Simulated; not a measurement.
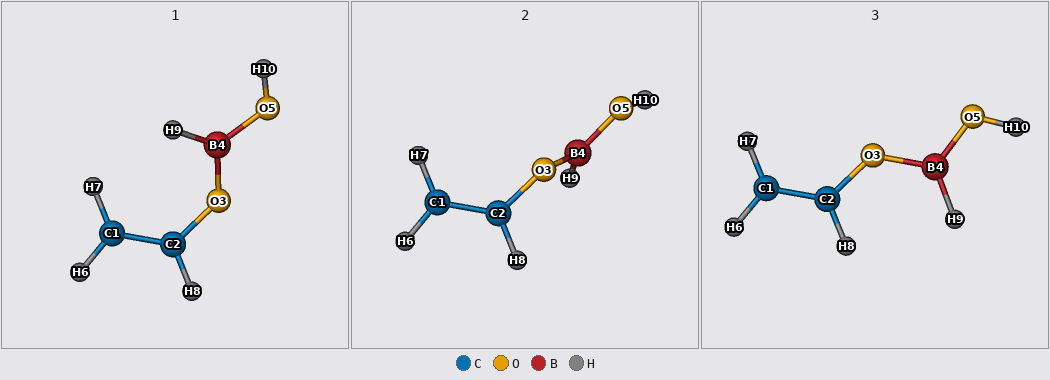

C2H5BO2, SMILES C=COBO. First axis: dihedral C1–C2–O3–B4. Second axis: dihedral C2–O3–B4–O5. Nothing is relaxed (all other coordinates rigid). The grid has 18 × 18 points. Points are written as (first, second). Energies: kcal/mol, counted from the relaxed molecule at the same level. Computed with RKS B3LYP-D4/def2-SVP.

The numbered pictures are structures from this grid.

> Which is the most stable, and how do the others follow?

3, at (−180°, −180°): −0.7 kcal/mol; 1, at (40°, −180°): 0.43 kcal/mol; 2, at (−100°, −180°): 1.6 kcal/mol.

The map, with the structures marked:

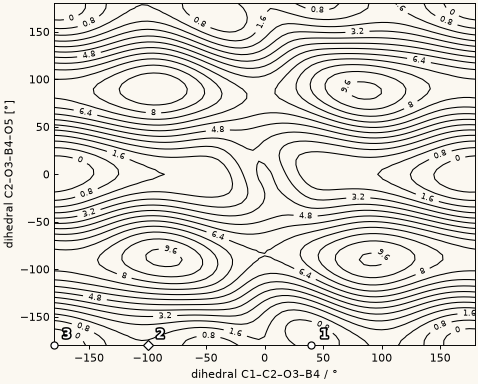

The picture shows contour lines labelled in kcal/mol. Between grid points the surface is interpolated.

The run behind this (10 atoms in its input) needed 18 min (wall time) on one thread of Intel Xeon 6975P-C (Granite Rapids). The host was shared, so the time is rough. The program was a development build.
